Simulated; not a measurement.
Molecular dynamics of CH₅B₂Cl₂FSi (part 1 of 3)

The run: molecular dynamics of CH₅B₂Cl₂FSi. Method and program: RKS r2SCAN-D4/6-31G.

It belongs to a series of runs on one base structure; here: dynamics from the start. Figures and captions count atoms from 1; the log counts them from 0 in places.

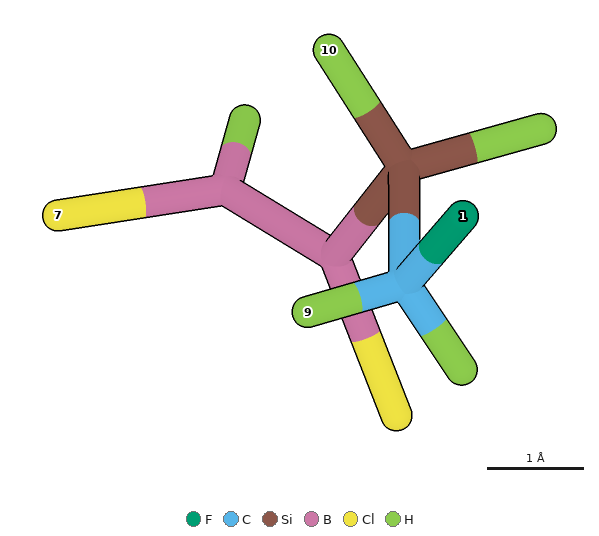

**Figure 1.** The starting structure (stick view, seen at a tilt; atoms are numbered from 1 in the order of the input).

**Input file**
```yaml
crystal:
  periodic: [false, false, false]
  atoms:
    - { symbol: F, position_ang: [1.67493, -2.685504, 0.792655] }
    - { symbol: C, position_ang: [0.57359, -1.758421, 0.97974] }
    - { symbol: Si, position_ang: [0.62111, -0.513364, -0.507171] }
    - { symbol: B, position_ang: [-0.959346, 0.770659, -0.416515] }
    - { symbol: Cl, position_ang: [-2.59101, 0.032344, -0.085483] }
    - { symbol: B, position_ang: [-0.79534, 2.409199, -0.613688] }
    - { symbol: Cl, position_ang: [-0.43467, 3.40111, 0.862548] }
    - { symbol: H, position_ang: [-0.356611, -2.338522, 0.997608] }
    - { symbol: H, position_ang: [0.715459, -1.263718, 1.947231] }
    - { symbol: H, position_ang: [1.945918, 0.196214, -0.501356] }
    - { symbol: H, position_ang: [0.508034, -1.318493, -1.777747] }
    - { symbol: H, position_ang: [-0.824865, 3.013496, -1.643823] }
basis:
  gaussian: { orbitals: "6-31G" }
hamiltonian:
  xc: r2scan
  dispersion: d4
md:
  timestep: 0.5
  n_steps: 163
  ensemble: nvt_langevin
  temperature: 1000.0
  initial_velocities: maxwell_boltzmann
  seed: 125348
  friction: 0.02
```

Hardware: 2 threads of Arm Neoverse N1, 16 GiB of memory available, shared host.

Launched with:
```bash
dft run input.yaml --threads 2 --pin off --max-ram 3072MiB --backend cpu --events-out ev --progress --plain --runs-dir out
```

**The program's output**
```
Engine: dft, aarch64-unknown-linux-gnu
Functional definition: r2SCAN
  parameter k0 = 0.174
  parameter k1 = 0.065
  parameter a1 = 4.9479
  exchange = r2scan_x(k0 = k0, k1 = k1, a1 = a1)
  correlation = r2scan_c
1110 factors; integrals over basis functions are off by at most 2.3e-4 eV
mean field evaluation 1: about -38100.2255 eV, gradient 2.8e1 eV
mean field evaluation 2: about -38099.1818 eV, gradient 3.5e1 eV
mean field evaluation 4: about -38102.1923 eV, gradient 2.1e0 eV
mean field evaluation 8: about -38102.1965 eV, gradient 4.0e-2 eV
mean field evaluation 16: about -38102.1965 eV, gradient 1.5e-5 eV
mean field -38102.19651776 eV, -1400.2298954312 hartree, gradient 1.5e-5 eV, S^2 0.000000; 0 other end points of the search recorded, 0 dependent functions left out
the calculation of the forces begins
reference -38102.19652790 eV, -1400.2298958041 hartree; 39, 39 occupied and 46, 46 virtual orbitals, 1110 factors
md step     0: t =     0.00 fs  T =   916.7 K  F+E_penalty+E_count = -38102.28137689 eV  E_kin = 1.421860 eV  (26 SCF iters)
these checks for a lower state are left out or cut short: starts, cluster_reference, orbital_swaps, neighbouring_geometries, increment
1110 factors; integrals over basis functions are off by at most 2.2e-4 eV
mean field -38102.18577187 eV, -1400.2295005270 hartree, gradient 8.8e-5 eV, S^2 0.000000; 0 other end points of the search recorded, 0 dependent functions left out
the calculation of the forces begins
reference -38102.18578203 eV, -1400.2295009004 hartree; 39, 39 occupied and 46, 46 virtual orbitals, 1110 factors
md step     1: t =     0.50 fs  T =  1027.9 K  F+E_penalty+E_count = -38102.27063635 eV  E_kin = 1.594328 eV  (26 SCF iters, 3 dispersion substeps)
[... from here on the SCF iterations and repeated set-up lines of each step are left out, up to the last step ...]
md step     2: t =     1.00 fs  T =   963.2 K  F+E_penalty+E_count = -38102.23695035 eV  E_kin = 1.493966 eV  (25 SCF iters, 3 dispersion substeps)
md step     3: t =     1.50 fs  T =   854.2 K  F+E_penalty+E_count = -38102.18803228 eV  E_kin = 1.324995 eV  (26 SCF iters, 3 dispersion substeps)
md step     4: t =     2.00 fs  T =   859.8 K  F+E_penalty+E_count = -38102.12954268 eV  E_kin = 1.333582 eV  (26 SCF iters, 3 dispersion substeps)
md step     5: t =     2.50 fs  T =   736.5 K  F+E_penalty+E_count = -38102.06996749 eV  E_kin = 1.142346 eV  (26 SCF iters, 3 dispersion substeps)
md step     6: t =     3.00 fs  T =   673.4 K  F+E_penalty+E_count = -38102.02630505 eV  E_kin = 1.044561 eV  (26 SCF iters, 3 dispersion substeps)
md step     7: t =     3.50 fs  T =   629.1 K  F+E_penalty+E_count = -38102.00516081 eV  E_kin = 0.975749 eV  (26 SCF iters, 3 dispersion substeps)
md step     8: t =     4.00 fs  T =   642.8 K  F+E_penalty+E_count = -38102.00829173 eV  E_kin = 0.997133 eV  (26 SCF iters, 3 dispersion substeps)
md step     9: t =     4.50 fs  T =   695.8 K  F+E_penalty+E_count = -38102.02698548 eV  E_kin = 1.079318 eV  (26 SCF iters, 3 dispersion substeps)
md step    10: t =     5.00 fs  T =   751.6 K  F+E_penalty+E_count = -38102.04159606 eV  E_kin = 1.165806 eV  (26 SCF iters, 3 dispersion substeps)
md step    11: t =     5.50 fs  T =   701.8 K  F+E_penalty+E_count = -38102.03936884 eV  E_kin = 1.088623 eV  (26 SCF iters, 3 dispersion substeps)
md step    12: t =     6.00 fs  T =   701.0 K  F+E_penalty+E_count = -38102.01167876 eV  E_kin = 1.087408 eV  (26 SCF iters, 3 dispersion substeps)
md step    13: t =     6.50 fs  T =   650.9 K  F+E_penalty+E_count = -38101.96110590 eV  E_kin = 1.009654 eV  (26 SCF iters, 3 dispersion substeps)
md step    14: t =     7.00 fs  T =   626.5 K  F+E_penalty+E_count = -38101.89974181 eV  E_kin = 0.971705 eV  (26 SCF iters, 3 dispersion substeps)
md step    15: t =     7.50 fs  T =   575.9 K  F+E_penalty+E_count = -38101.84046518 eV  E_kin = 0.893290 eV  (26 SCF iters, 3 dispersion substeps)
md step    16: t =     8.00 fs  T =   573.5 K  F+E_penalty+E_count = -38101.79597879 eV  E_kin = 0.889592 eV  (26 SCF iters, 3 dispersion substeps)
md step    17: t =     8.50 fs  T =   623.2 K  F+E_penalty+E_count = -38101.76969696 eV  E_kin = 0.966636 eV  (29 SCF iters, 3 dispersion substeps)
md step    18: t =     9.00 fs  T =   673.7 K  F+E_penalty+E_count = -38101.75012386 eV  E_kin = 1.044993 eV  (29 SCF iters, 3 dispersion substeps)
md step    19: t =     9.50 fs  T =   703.3 K  F+E_penalty+E_count = -38101.73086239 eV  E_kin = 1.090826 eV  (27 SCF iters, 3 dispersion substeps)
md step    20: t =    10.00 fs  T =   683.5 K  F+E_penalty+E_count = -38101.71961164 eV  E_kin = 1.060231 eV  (28 SCF iters, 3 dispersion substeps)
md step    21: t =    10.50 fs  T =   677.9 K  F+E_penalty+E_count = -38101.70782153 eV  E_kin = 1.051433 eV  (28 SCF iters, 3 dispersion substeps)
md step    22: t =    11.00 fs  T =   667.7 K  F+E_penalty+E_count = -38101.69717439 eV  E_kin = 1.035679 eV  (28 SCF iters, 3 dispersion substeps)
md step    23: t =    11.50 fs  T =   679.9 K  F+E_penalty+E_count = -38101.69629093 eV  E_kin = 1.054545 eV  (28 SCF iters, 3 dispersion substeps)
md step    24: t =    12.00 fs  T =   659.5 K  F+E_penalty+E_count = -38101.70022221 eV  E_kin = 1.022982 eV  (28 SCF iters, 3 dispersion substeps)
md step    25: t =    12.50 fs  T =   643.5 K  F+E_penalty+E_count = -38101.70651577 eV  E_kin = 0.998092 eV  (28 SCF iters, 3 dispersion substeps)
md step    26: t =    13.00 fs  T =   643.9 K  F+E_penalty+E_count = -38101.71335486 eV  E_kin = 0.998732 eV  (28 SCF iters, 3 dispersion substeps)
md step    27: t =    13.50 fs  T =   632.9 K  F+E_penalty+E_count = -38101.71899223 eV  E_kin = 0.981763 eV  (28 SCF iters, 3 dispersion substeps)
md step    28: t =    14.00 fs  T =   659.0 K  F+E_penalty+E_count = -38101.71828324 eV  E_kin = 1.022263 eV  (28 SCF iters, 3 dispersion substeps)
md step    29: t =    14.50 fs  T =   711.8 K  F+E_penalty+E_count = -38101.70585444 eV  E_kin = 1.104131 eV  (28 SCF iters, 3 dispersion substeps)
md step    30: t =    15.00 fs  T =   672.3 K  F+E_penalty+E_count = -38101.68301159 eV  E_kin = 1.042775 eV  (28 SCF iters, 3 dispersion substeps)
md step    31: t =    15.50 fs  T =   737.6 K  F+E_penalty+E_count = -38101.65553879 eV  E_kin = 1.144071 eV  (28 SCF iters, 3 dispersion substeps)
md step    32: t =    16.00 fs  T =   719.2 K  F+E_penalty+E_count = -38101.62631536 eV  E_kin = 1.115505 eV  (28 SCF iters, 3 dispersion substeps)
md step    33: t =    16.50 fs  T =   712.8 K  F+E_penalty+E_count = -38101.59030602 eV  E_kin = 1.105578 eV  (28 SCF iters, 3 dispersion substeps)
md step    34: t =    17.00 fs  T =   635.7 K  F+E_penalty+E_count = -38101.54939610 eV  E_kin = 0.985990 eV  (29 SCF iters, 3 dispersion substeps)
md step    35: t =    17.50 fs  T =   578.6 K  F+E_penalty+E_count = -38101.51857906 eV  E_kin = 0.897516 eV  (28 SCF iters, 3 dispersion substeps)
md step    36: t =    18.00 fs  T =   566.4 K  F+E_penalty+E_count = -38101.51974820 eV  E_kin = 0.878624 eV  (28 SCF iters, 3 dispersion substeps)
md step    37: t =    18.50 fs  T =   617.5 K  F+E_penalty+E_count = -38101.55020663 eV  E_kin = 0.957770 eV  (28 SCF iters, 3 dispersion substeps)
md step    38: t =    19.00 fs  T =   602.6 K  F+E_penalty+E_count = -38101.58774660 eV  E_kin = 0.934707 eV  (29 SCF iters, 3 dispersion substeps)
md step    39: t =    19.50 fs  T =   630.1 K  F+E_penalty+E_count = -38101.61806341 eV  E_kin = 0.977434 eV  (26 SCF iters, 3 dispersion substeps)
md step    40: t =    20.00 fs  T =   620.1 K  F+E_penalty+E_count = -38101.63317408 eV  E_kin = 0.961821 eV  (29 SCF iters, 3 dispersion substeps)
md step    41: t =    20.50 fs  T =   654.3 K  F+E_penalty+E_count = -38101.62764946 eV  E_kin = 1.014902 eV  (28 SCF iters, 3 dispersion substeps)
md step    42: t =    21.00 fs  T =   632.7 K  F+E_penalty+E_count = -38101.59403522 eV  E_kin = 0.981340 eV  (29 SCF iters, 3 dispersion substeps)
md step    43: t =    21.50 fs  T =   631.3 K  F+E_penalty+E_count = -38101.54311007 eV  E_kin = 0.979218 eV  (28 SCF iters, 3 dispersion substeps)
md step    44: t =    22.00 fs  T =   583.2 K  F+E_penalty+E_count = -38101.49455840 eV  E_kin = 0.904675 eV  (30 SCF iters, 3 dispersion substeps)
md step    45: t =    22.50 fs  T =   551.8 K  F+E_penalty+E_count = -38101.46159516 eV  E_kin = 0.855964 eV  (30 SCF iters, 3 dispersion substeps)
md step    46: t =    23.00 fs  T =   529.7 K  F+E_penalty+E_count = -38101.44477231 eV  E_kin = 0.821639 eV  (29 SCF iters, 3 dispersion substeps)
md step    47: t =    23.50 fs  T =   497.8 K  F+E_penalty+E_count = -38101.44362014 eV  E_kin = 0.772115 eV  (30 SCF iters, 3 dispersion substeps)
md step    48: t =    24.00 fs  T =   511.5 K  F+E_penalty+E_count = -38101.46483575 eV  E_kin = 0.793364 eV  (30 SCF iters, 3 dispersion substeps)
md step    49: t =    24.50 fs  T =   531.9 K  F+E_penalty+E_count = -38101.50496306 eV  E_kin = 0.825092 eV  (28 SCF iters, 3 dispersion substeps)
md step    50: t =    25.00 fs  T =   553.5 K  F+E_penalty+E_count = -38101.56218302 eV  E_kin = 0.858501 eV  (29 SCF iters, 3 dispersion substeps)
md step    51: t =    25.50 fs  T =   626.6 K  F+E_penalty+E_count = -38101.63864914 eV  E_kin = 0.971882 eV  (29 SCF iters, 3 dispersion substeps)
md step    52: t =    26.00 fs  T =   727.9 K  F+E_penalty+E_count = -38101.71672639 eV  E_kin = 1.129071 eV  (29 SCF iters, 3 dispersion substeps)
md step    53: t =    26.50 fs  T =   729.4 K  F+E_penalty+E_count = -38101.77275466 eV  E_kin = 1.131423 eV  (28 SCF iters, 3 dispersion substeps)
md step    54: t =    27.00 fs  T =   740.0 K  F+E_penalty+E_count = -38101.79971684 eV  E_kin = 1.147828 eV  (28 SCF iters, 3 dispersion substeps)
md step    55: t =    27.50 fs  T =   749.8 K  F+E_penalty+E_count = -38101.79267268 eV  E_kin = 1.162971 eV  (28 SCF iters, 3 dispersion substeps)
md step    56: t =    28.00 fs  T =   697.1 K  F+E_penalty+E_count = -38101.75816933 eV  E_kin = 1.081229 eV  (29 SCF iters, 3 dispersion substeps)
md step    57: t =    28.50 fs  T =   673.4 K  F+E_penalty+E_count = -38101.72405876 eV  E_kin = 1.044463 eV  (28 SCF iters, 3 dispersion substeps)
md step    58: t =    29.00 fs  T =   669.1 K  F+E_penalty+E_count = -38101.71682388 eV  E_kin = 1.037931 eV  (27 SCF iters, 3 dispersion substeps)
md step    59: t =    29.50 fs  T =   722.0 K  F+E_penalty+E_count = -38101.74746537 eV  E_kin = 1.119906 eV  (28 SCF iters, 3 dispersion substeps)
md step    60: t =    30.00 fs  T =   721.3 K  F+E_penalty+E_count = -38101.80255302 eV  E_kin = 1.118753 eV  (28 SCF iters, 3 dispersion substeps)
md step    61: t =    30.50 fs  T =   782.2 K  F+E_penalty+E_count = -38101.84748921 eV  E_kin = 1.213245 eV  (28 SCF iters, 3 dispersion substeps)
md step    62: t =    31.00 fs  T =   795.2 K  F+E_penalty+E_count = -38101.86536691 eV  E_kin = 1.233469 eV  (28 SCF iters, 3 dispersion substeps)
md step    63: t =    31.50 fs  T =   822.5 K  F+E_penalty+E_count = -38101.85957228 eV  E_kin = 1.275749 eV  (28 SCF iters, 3 dispersion substeps)
md step    64: t =    32.00 fs  T =   825.4 K  F+E_penalty+E_count = -38101.82309981 eV  E_kin = 1.280343 eV  (29 SCF iters, 3 dispersion substeps)
md step    65: t =    32.50 fs  T =   781.7 K  F+E_penalty+E_count = -38101.76649045 eV  E_kin = 1.212499 eV  (29 SCF iters, 3 dispersion substeps)
md step    66: t =    33.00 fs  T =   750.9 K  F+E_penalty+E_count = -38101.70714153 eV  E_kin = 1.164728 eV  (29 SCF iters, 3 dispersion substeps)
md step    67: t =    33.50 fs  T =   667.5 K  F+E_penalty+E_count = -38101.66215441 eV  E_kin = 1.035361 eV  (30 SCF iters, 3 dispersion substeps)
md step    68: t =    34.00 fs  T =   675.3 K  F+E_penalty+E_count = -38101.62996537 eV  E_kin = 1.047395 eV  (29 SCF iters, 3 dispersion substeps)
md step    69: t =    34.50 fs  T =   659.9 K  F+E_penalty+E_count = -38101.60716410 eV  E_kin = 1.023594 eV  (29 SCF iters, 3 dispersion substeps)
md step    70: t =    35.00 fs  T =   640.8 K  F+E_penalty+E_count = -38101.61299148 eV  E_kin = 0.993980 eV  (29 SCF iters, 3 dispersion substeps)
md step    71: t =    35.50 fs  T =   658.2 K  F+E_penalty+E_count = -38101.63778260 eV  E_kin = 1.020979 eV  (29 SCF iters, 3 dispersion substeps)
md step    72: t =    36.00 fs  T =   656.4 K  F+E_penalty+E_count = -38101.66618775 eV  E_kin = 1.018136 eV  (29 SCF iters, 3 dispersion substeps)
md step    73: t =    36.50 fs  T =   668.2 K  F+E_penalty+E_count = -38101.70087209 eV  E_kin = 1.036385 eV  (26 SCF iters, 3 dispersion substeps)
md step    74: t =    37.00 fs  T =   658.2 K  F+E_penalty+E_count = -38101.73584478 eV  E_kin = 1.020879 eV  (26 SCF iters, 3 dispersion substeps)
md step    75: t =    37.50 fs  T =   592.4 K  F+E_penalty+E_count = -38101.75227866 eV  E_kin = 0.918923 eV  (26 SCF iters, 3 dispersion substeps)
md step    76: t =    38.00 fs  T =   595.5 K  F+E_penalty+E_count = -38101.74586937 eV  E_kin = 0.923704 eV  (26 SCF iters, 3 dispersion substeps)
md step    77: t =    38.50 fs  T =   551.2 K  F+E_penalty+E_count = -38101.71735781 eV  E_kin = 0.855000 eV  (27 SCF iters, 3 dispersion substeps)
md step    78: t =    39.00 fs  T =   522.0 K  F+E_penalty+E_count = -38101.68260010 eV  E_kin = 0.809695 eV  (27 SCF iters, 3 dispersion substeps)
md step    79: t =    39.50 fs  T =   504.2 K  F+E_penalty+E_count = -38101.65996608 eV  E_kin = 0.782093 eV  (26 SCF iters, 3 dispersion substeps)
md step    80: t =    40.00 fs  T =   482.3 K  F+E_penalty+E_count = -38101.66652810 eV  E_kin = 0.748148 eV  (26 SCF iters, 3 dispersion substeps)
md step    81: t =    40.50 fs  T =   582.1 K  F+E_penalty+E_count = -38101.71863570 eV  E_kin = 0.902878 eV  (26 SCF iters, 3 dispersion substeps)
md step    82: t =    41.00 fs  T =   570.1 K  F+E_penalty+E_count = -38101.79737481 eV  E_kin = 0.884325 eV  (26 SCF iters, 3 dispersion substeps)
md step    83: t =    41.50 fs  T =   688.8 K  F+E_penalty+E_count = -38101.87553386 eV  E_kin = 1.068375 eV  (26 SCF iters, 3 dispersion substeps)
md step    84: t =    42.00 fs  T =   709.3 K  F+E_penalty+E_count = -38101.93695130 eV  E_kin = 1.100174 eV  (26 SCF iters, 3 dispersion substeps)
md step    85: t =    42.50 fs  T =   762.8 K  F+E_penalty+E_count = -38101.97180979 eV  E_kin = 1.183240 eV  (26 SCF iters, 3 dispersion substeps)
md step    86: t =    43.00 fs  T =   743.5 K  F+E_penalty+E_count = -38101.96948542 eV  E_kin = 1.153275 eV  (29 SCF iters, 3 dispersion substeps)
md step    87: t =    43.50 fs  T =   692.5 K  F+E_penalty+E_count = -38101.93707522 eV  E_kin = 1.074196 eV  (29 SCF iters, 3 dispersion substeps)
md step    88: t =    44.00 fs  T =   699.9 K  F+E_penalty+E_count = -38101.88693200 eV  E_kin = 1.085677 eV  (28 SCF iters, 3 dispersion substeps)
md step    89: t =    44.50 fs  T =   702.5 K  F+E_penalty+E_count = -38101.82256007 eV  E_kin = 1.089686 eV  (28 SCF iters, 3 dispersion substeps)
md step    90: t =    45.00 fs  T =   652.2 K  F+E_penalty+E_count = -38101.75125392 eV  E_kin = 1.011665 eV  (28 SCF iters, 3 dispersion substeps)
md step    91: t =    45.50 fs  T =   599.6 K  F+E_penalty+E_count = -38101.69342443 eV  E_kin = 0.930054 eV  (28 SCF iters, 3 dispersion substeps)
md step    92: t =    46.00 fs  T =   518.0 K  F+E_penalty+E_count = -38101.67061185 eV  E_kin = 0.803410 eV  (28 SCF iters, 3 dispersion substeps)
md step    93: t =    46.50 fs  T =   568.3 K  F+E_penalty+E_count = -38101.68864088 eV  E_kin = 0.881437 eV  (28 SCF iters, 3 dispersion substeps)
```

Time and hardware: the r2SCAN-D4/6-31G dynamics run behind this (12 atoms in its input) took 24 min (wall time) on 2 threads of Arm Neoverse N1. The machine was shared with other jobs. The program was a development build.
